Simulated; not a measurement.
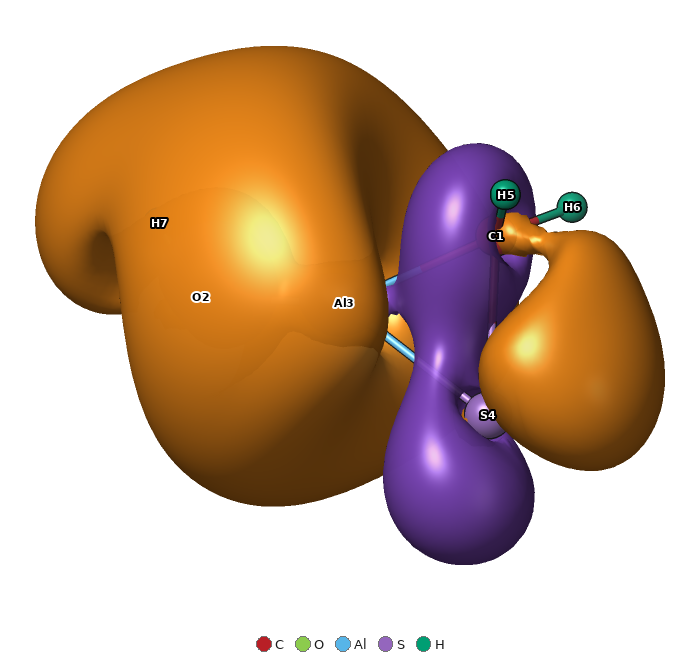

Figure 1: CH3AlOS. One frontier orbital at ±0.06 Å⁻³ᐟ² (orange and purple are the two phases), seen at a tilt.

Geometry: PBE0-D4/def2-TZVP.

The calculation used an electronic-structure code, RKS PBE0-D4/def2-TZVPP.

```xyz
7

C    -0.6389    1.1376   -0.0521
O     1.1629   -1.8308    0.3559
Al    0.2101   -0.5595   -0.1846
S    -0.9820    0.2336   -1.7279
H    -0.1198    2.0773   -0.2256
H    -1.5671    1.2973    0.4915
H     1.6063   -1.8763    1.2006
```

Question: Which orbital is it: HOMO or LUMO?

Answer: The LUMO, at −1.25 eV. It lies mainly on Al3 (about 55 %), S4 (about 15 %), O2 (about 10 %), C1 (about 10 %) and H7 (about 10 %).

Cost: the PBE0-D4/def2-TZVPP run behind this (7 atoms in its input) needed 2.9 s of wall time on 2 threads of Arm Neoverse V1. The host was shared, and the program was a development build.
